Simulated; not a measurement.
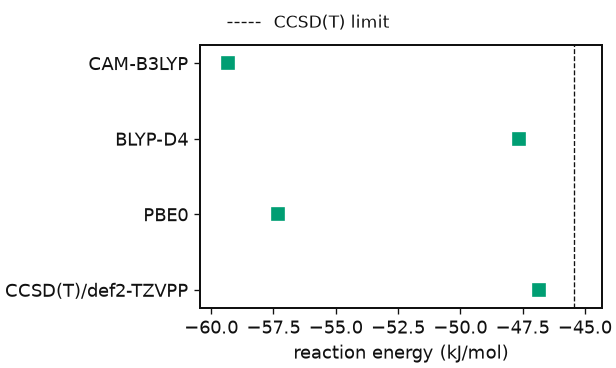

Electronic reaction energy of C₂H₂ClF₂I (FC(F)C(Cl)I) + H₂ ([H][H]) → CH₂ClI (ClCI) + CH₂F₂ (FCF) (SMILES in brackets) at several levels (functionals in def2-TZVPP unless a basis is named), isolated molecules at PBE0-D4 triple-zeta geometries, minima by their frequencies, no zero-point or thermal terms. The line is frozen-core CCSD(T) at the basis limit (MP2 extrapolated from triple and quadruple zeta, plus CCSD(T) less MP2 in a smaller set). No dispersion term is added to CAM-B3LYP and PBE0. The distance of CCSD(T)/def2-TZVPP to the limit includes basis error. Core potentials past Kr.

What do zero-point energy and temperature add?

Answer. Zero-point change 25.2 kJ/mol; at 298.15 K and 1 bar the CCSD(T) limit plus thermal terms gives an enthalpy of reaction of −25.2 and a free energy of −40.7 kJ/mol (harmonic PBE0-D4 modes, ideal gas).

What range do the values span, the line included?

Answer. From −59.3 kJ/mol (CAM-B3LYP) to −45.4 kJ/mol (CCSD(T) limit).

Caveats: outer-core shells are correlated without core-valence functions, which makes the correlated values less sure; spin-orbit coupling is left out, and with I it can shift these values; one conformer of each flexible molecule.
